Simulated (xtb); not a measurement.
# AlGeNH4ClF (SMILES [NH2][Al]([Cl])[GeH2][F]), step by step

We compute a structure relaxation (singlet AlGeNH4ClF, GFN2-xTB), then a geometry optimisation (singlet AlGeNH4ClF, GFN2-xTB), then a reaction path (singlet AlGeNH4ClF, GFN2-xTB) of AlClFGeH4N. 

The results are computed with xtb 6.7.1 later snapshot.

## 1. The system as given

The species is AlGeNH4ClF (9 atoms), meant as a singlet with charge 0. SMILES: `[NH2][Al]([Cl])[GeH2][F]`. The shape comes from a force field and isn't a relaxed structure. This is one conformer, not always the lowest. The run starts from this shape.

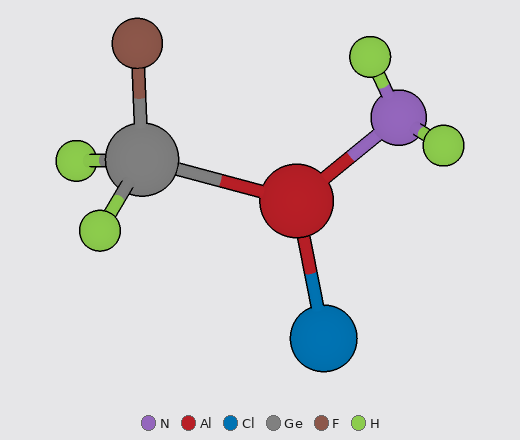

Viewed from a chosen angle; nitrogen purple, aluminium red, chlorine blue, germanium grey, fluorine brown, hydrogen green.

## 2. A geometry optimisation at GFN2-xTB (run 1)

xtb.inp reads:

```
$chrg 0
$spin 0
$end
```

struc.xyz reads:

```xyz
9
start
N      1.599600     0.956200    -1.107100
Al     0.899200    -0.269400     0.153800
Cl     2.293400    -1.404800     1.389900
Ge    -1.423700    -0.608500     0.404000
F     -2.358600     0.417600    -0.727600
H      2.050900     1.758000    -0.580200
H      0.739600     1.452700    -1.546300
H     -1.798000    -2.083100     0.093300
H     -1.913900    -0.265100     1.903200
```

The run is started by

```bash
xtb struc.xyz --gfn 2 -o tight -I xtb.inp | tee xtb.out
```

Output:

```text
* xtb version 6.7.1
[...]
          :  # basis functions                  42          :
[...]
          :  # electrons                        30          :
[...]
          :  Hamiltonian                  GFN2-xTB          :
[...]
          :  net charge                          0          :
          :  unpaired electrons                  0          :
[...]
   *** convergence criteria satisfied after 16 iterations ***
[...]
   *** GEOMETRY OPTIMIZATION CONVERGED AFTER 24 ITERATIONS ***
[...]
   *** convergence criteria satisfied after 3 iterations ***
[...]
         ::                     SUMMARY                     ::
         :::::::::::::::::::::::::::::::::::::::::::::::::::::
         :: total energy             -17.383523956338 Eh    ::
         :: gradient norm              0.000474638256 Eh/a0 ::
         :: HOMO-LUMO gap              3.915181312317 eV    ::
         ::.................................................::
         :: SCC energy               -17.466693075201 Eh    ::
         :: -> isotropic ES            0.051995460767 Eh    ::
         :: -> anisotropic ES          0.001444172510 Eh    ::
         :: -> anisotropic XC         -0.001843765251 Eh    ::
         :: -> dispersion             -0.005338279904 Eh    ::
         :: repulsion energy           0.083169118863 Eh    ::
         :: add. restraining           0.000000000000 Eh    ::
         :: total charge              -0.000000000000 e     ::
         :::::::::::::::::::::::::::::::::::::::::::::::::::::
[...]
          | TOTAL ENERGY              -17.383523956338 Eh   |
          | GRADIENT NORM               0.000474638256 Eh/α |
          | HOMO-LUMO GAP               3.915181312317 eV   |
           -------------------------------------------------
[...]
```

Standard error:

```text
normal termination of xtb
```

It also wrote xtbopt.xyz:

```text
9
 energy: -17.383523956338 gnorm: 0.000474638256 xtb: 6.7.1
N            1.36145849932480        1.10556225911586       -0.81830740885016
Al           1.09406905974871       -0.24192901944726        0.29223859020968
Cl           2.37719367242266       -1.38283238379999        1.35462595635788
Ge          -1.31097722167140       -0.71475021935819        0.50932882773981
F           -2.04861634233842        0.36553567686297       -0.71265627449536
H            2.21121377942092        1.56714949175856       -1.11929783982495
H            0.57586551342491        1.55218597862998       -1.28001512147173
H           -1.99252052371583       -2.01052633037647        0.06120395026504
H           -2.17918643661634       -0.28679545338545        1.69587932006979
```

It took 0.28 s on 1 thread of Arm Neoverse N1, shared host.

Step by step:

```csv
step,energy from the first frame kept (eV)
0,0.0000
1,-0.6025
2,-0.7502
3,-0.8159
4,-0.8446
5,-0.8643
6,-0.8742
7,-0.8825
8,-0.8862
9,-0.8871
10,-0.8930
11,-0.8960
12,-0.9023
13,-0.9104
14,-0.9176
15,-0.9235
16,-0.9258
17,-0.9291
18,-0.9297
19,-0.9300
20,-0.9302
21,-0.9303
22,-0.9304
23,-0.9304
```

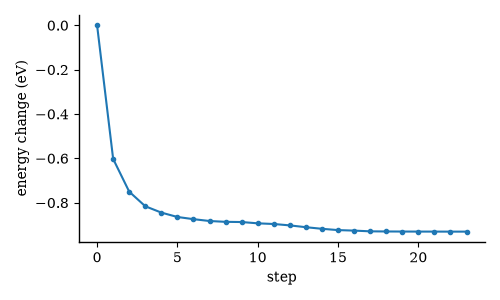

Energy along the run.

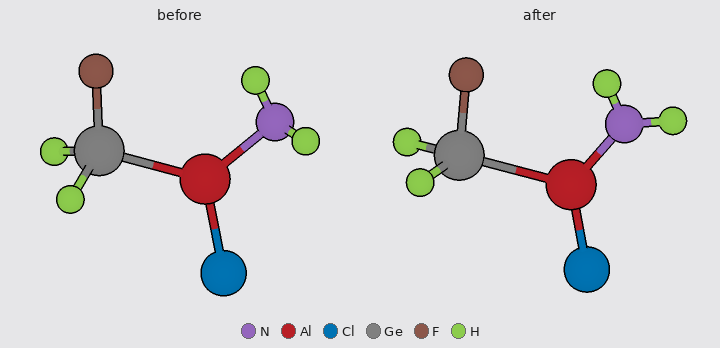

Before and after, at one scale.

After the run. Bond lengths: N1–Al2 1.767 Å, Al2–Cl3 2.019 Å, Al2–Ge4 2.461 Å, Ge4–F5 1.790 Å, N1–H6 1.013 Å, N1–H7 1.015 Å, Ge4–H8 1.531 Å, Ge4–H9 1.531 Å. Some angles: N1–Al2–Cl3 131.7°, N1–Al2–Ge4 110.5°, Cl3–Al2–Ge4 117.8°, Al2–Ge4–F5 103.1°, Al2–N1–H6 131.4°, Al2–N1–H7 120.3°, Al2–Ge4–H8 124.9°, Al2–Ge4–H9 124.7°, F5–Ge4–H8 97.3°, F5–Ge4–H9 97.3°.

## 3. Rotamer: a geometry optimisation at GFN2-xTB (run 2)

mol.xyz reads:

```xyz
9
start
N      1.59960     0.95620    -1.10710
Al     0.89920    -0.26940     0.15380
Cl     2.29340    -1.40480     1.38990
Ge    -1.42370    -0.60850     0.40400
F     -2.35860     0.41760    -0.72760
H      0.80195     1.31007    -1.70935
H      2.15366     0.35839    -1.82449
H     -1.79800    -2.08310     0.09330
H     -1.91390    -0.26510     1.90320
```

The run is started by

```bash
xtb mol.xyz --gfn 2 --opt tight --parallel 1 > xtb.out 2> xtb.err
```

Output:

```text
* xtb version 6.7.1
[...]
          :  # basis functions                  42          :
[...]
          :  # electrons                        30          :
[...]
          :  Hamiltonian                  GFN2-xTB          :
[...]
          :  net charge                          0          :
          :  unpaired electrons                  0          :
[...]
   *** convergence criteria satisfied after 16 iterations ***
[...]
   *** GEOMETRY OPTIMIZATION CONVERGED AFTER 26 ITERATIONS ***
[...]
   *** convergence criteria satisfied after 3 iterations ***
[...]
         ::                     SUMMARY                     ::
         :::::::::::::::::::::::::::::::::::::::::::::::::::::
         :: total energy             -17.383526808397 Eh    ::
         :: gradient norm              0.000214475056 Eh/a0 ::
         :: HOMO-LUMO gap              3.923669781848 eV    ::
         ::.................................................::
         :: SCC energy               -17.466701926147 Eh    ::
         :: -> isotropic ES            0.051995473728 Eh    ::
         :: -> anisotropic ES          0.001456295699 Eh    ::
         :: -> anisotropic XC         -0.001822198534 Eh    ::
         :: -> dispersion             -0.005335541910 Eh    ::
         :: repulsion energy           0.083175117751 Eh    ::
         :: add. restraining           0.000000000000 Eh    ::
         :: total charge               0.000000000000 e     ::
         :::::::::::::::::::::::::::::::::::::::::::::::::::::
[...]
          | TOTAL ENERGY              -17.383526808397 Eh   |
          | GRADIENT NORM               0.000214475056 Eh/α |
          | HOMO-LUMO GAP               3.923669781848 eV   |
           -------------------------------------------------
[...]
```

Standard error:

```text
normal termination of xtb
```

It also wrote xtbopt.xyz:

```text
9
 energy: -17.383526808397 gnorm: 0.000214475056 xtb: 6.7.1
N            1.40523344199717        0.63486855776421       -1.24996173541758
Al           1.10572320708774       -0.41824016340573        0.13658720559121
Cl           2.36750335609061       -1.37581629264439        1.38910842769893
Ge          -1.30757582253878       -0.69893991240318        0.51589831103333
F           -2.04806852521461        0.43105441832291       -0.65729212590352
H            0.63219856208171        1.04866009649788       -1.76062739268652
H            2.27018878578653        0.94585676710111       -1.67562730570225
H           -2.10981395293459       -1.94200622301017        0.12040148723266
H           -2.06177905235575       -0.21407724822262        1.75717312815376
```

Run time: 0.3 s. Hardware: 1 thread of Arm Neoverse N1, shared host.

The path in brief:

```csv
step,energy from the first frame kept (eV)
0,0.0000
2,-0.7491
4,-0.8486
6,-0.8764
8,-0.8930
10,-0.8980
12,-0.9054
14,-0.9188
16,-0.9222
18,-0.9284
20,-0.9292
22,-0.9296
24,-0.9297
25,-0.9297
```

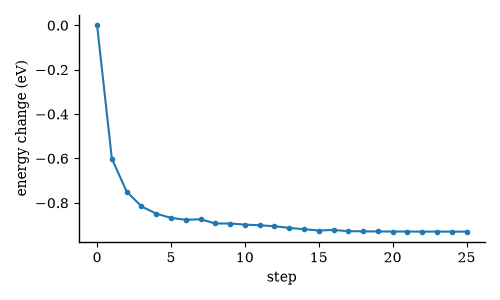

Energy along the run.

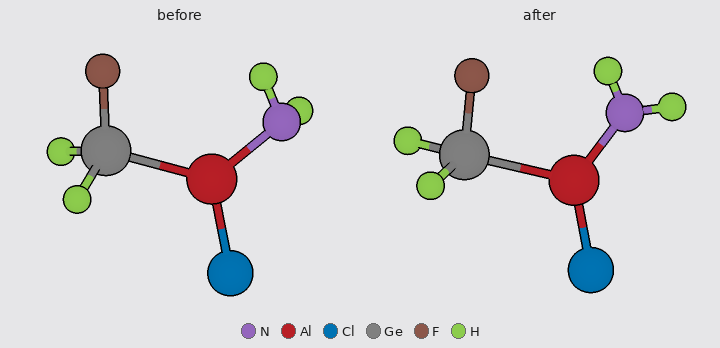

Before and after, at one scale.

After the run. Bond lengths: N1–Al2 1.767 Å, Al2–Cl3 2.019 Å, Al2–Ge4 2.459 Å, Ge4–F5 1.789 Å, N1–H6 1.015 Å, N1–H7 1.013 Å, Ge4–H8 1.531 Å, Ge4–H9 1.531 Å. Some angles: N1–Al2–Cl3 131.6°, N1–Al2–Ge4 110.8°, Cl3–Al2–Ge4 117.6°, Al2–Ge4–F5 103.5°, Al2–N1–H6 120.6°, Al2–N1–H7 131.1°, Al2–Ge4–H8 124.5°, Al2–Ge4–H9 124.9°, F5–Ge4–H8 97.3°, F5–Ge4–H9 97.3°.

## 4. A reaction path at GFN2-xTB (path alp 0.7, path anopt 3, path kpull -0.005, path kpush 0.003) (run 3)

end.xyz reads:

```xyz
9

N      1.405233     0.634869    -1.249962
Al     1.105723    -0.418240     0.136587
Cl     2.367503    -1.375816     1.389108
Ge    -1.307576    -0.698940     0.515898
F     -2.048069     0.431054    -0.657292
H      0.632199     1.048660    -1.760627
H      2.270189     0.945857    -1.675627
H     -2.109814    -1.942006     0.120401
H     -2.061779    -0.214077     1.757173
```

input.inp reads:

```
$path
   nrun=1
   npoint=15
   anopt=3
   kpush=0.003
   kpull=-0.005
   ppull=0.05
   alp=0.7
$end
```

struc.xyz reads:

```xyz
9

N      1.361458     1.105562    -0.818307
Al     1.094069    -0.241929     0.292239
Cl     2.377194    -1.382832     1.354626
Ge    -1.310977    -0.714750     0.509329
F     -2.048616     0.365536    -0.712656
H      2.211214     1.567149    -1.119298
H      0.575866     1.552186    -1.280015
H     -1.992521    -2.010526     0.061204
H     -2.179186    -0.286795     1.695879
```

The run is started by

```bash
xtb struc.xyz --path end.xyz --input input.inp --parallel 1 > xtb.out 2> xtb.err
```

Output:

```text
* xtb version 6.7.1
[...]
          :  # basis functions                  42          :
[...]
          :  # electrons                        30          :
[...]
          :  Hamiltonian                  GFN2-xTB          :
[...]
          :  net charge                          0          :
          :  unpaired electrons                  0          :
[...]
   *** convergence criteria satisfied after 15 iterations ***
[...]
         ::                     SUMMARY                     ::
         :::::::::::::::::::::::::::::::::::::::::::::::::::::
         :: total energy             -17.383523956607 Eh    ::
         :: gradient norm              0.000473868159 Eh/a0 ::
         :: HOMO-LUMO gap              3.915162775766 eV    ::
         ::.................................................::
         :: SCC energy               -17.466693116256 Eh    ::
         :: -> isotropic ES            0.051994362873 Eh    ::
         :: -> anisotropic ES          0.001444143898 Eh    ::
         :: -> anisotropic XC         -0.001843485276 Eh    ::
         :: -> dispersion             -0.005338287627 Eh    ::
         :: repulsion energy           0.083169159649 Eh    ::
         :: add. restraining           0.000000000000 Eh    ::
         :: total charge              -0.000000000000 e     ::
         :::::::::::::::::::::::::::::::::::::::::::::::::::::
[...]
        15        2.0000           -0.3947111             -10.7406 (HOMO)
        16                         -0.2508315              -6.8255 (LUMO)
[...]
          | TOTAL ENERGY              -17.383523956607 Eh   |
          | GRADIENT NORM               0.000473868159 Eh/α |
          | HOMO-LUMO GAP               3.915162775766 eV   |
           -------------------------------------------------
[...]
```

Standard error:

```text
normal termination of xtb
```

Wall time 4.6 s (1 thread of Arm Neoverse N1, shared host).

## 5. What came out

| quantity | value |
| --- | --- |
| run 1, GFN2-xTB: total energy at the end | -17.38352 Eh |
| run 1, GFN2-xTB: dipole moment | 3.13 D |
| run 1, GFN2-xTB: HOMO energy | -10.74 eV |
| run 1, GFN2-xTB: LUMO energy | -6.83 eV |
| run 1, GFN2-xTB: HOMO–LUMO gap | 3.92 eV |
| run 1, GFN2-xTB: dispersion energy | -14.02 kJ/mol |
| run 1, GFN2-xTB: mean polarisability (D4 model) | 81.4 bohr³ |
| rotamer: total energy at the end | -17.38353 Eh |
| rotamer: dipole moment | 3.15 D |
| rotamer: HOMO energy | -10.75 eV |
| rotamer: LUMO energy | -6.82 eV |
| rotamer: HOMO–LUMO gap | 3.92 eV |
| rotamer: dispersion energy | -14.01 kJ/mol |
| rotamer: mean polarisability (D4 model) | 81.4 bohr³ |

**Reading.** The optimisation (run 1, GFN2-xTB) took 24 steps and changed the energy by -0.930 eV. The optimisation (rotamer) took 26 steps and changed the energy by -0.930 eV. Mulliken charges (rotamer) run from -0.41 on N1 to +0.34 on Al2. Mulliken charges (run 3, GFN2-xTB) run from -0.41 on N1 to +0.34 on Al2.
